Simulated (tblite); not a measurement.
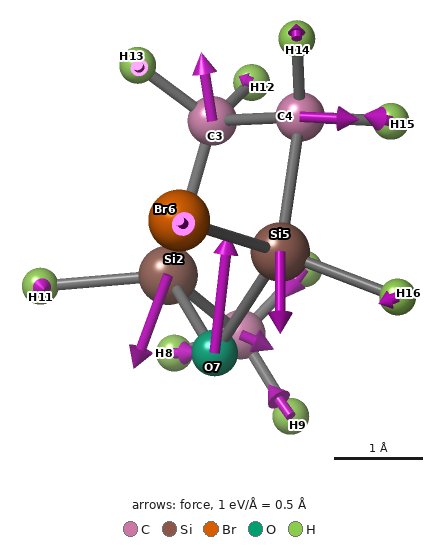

Starting geometry of C$_{3}$H$_{9}$BrOSi$_{2}$ with the computed forces as purple arrows. A ball-and-stick model, seen from a free direction.

All numbers below come from GFN2-xTB geometry optimisation, gas phase (tblite 0.8.0). 

Question: What follows when this structure is relaxed?

Answer: It isn't relaxed: the largest force vector, on the O atom, is 2.76 eV/Å. The final displacements have little in common with the starting forces (cosine between the two patterns 0.26). The atom that moves furthest after the best rigid fit is an H atom (0.78 Å). Largest moves by element: H 0.78 Å, O 0.25 Å, Br 0.20 Å, Si 0.14 Å, C 0.12 Å. Among the contacts that change: O–Si 1.712 → 1.621 Å, C–Si 1.842 → 1.916 Å, O–Si 1.709 → 1.653 Å, Br–Si 2.246 → 2.202 Å. Bond angles that change, for instance: Si–O–Si 105.5° → 119.2°, C–Si–H 107.9° → 120.3°, C–Si–O 107.8° → 98.5°. Among other motions, torsion angles change about C–Si by about 45°. The energy falls by 0.644 eV in 113 geometry steps. Cost: 1.1 s on 1 thread of Intel(R) Xeon(R) Platinum 8488C, with other jobs on the host.
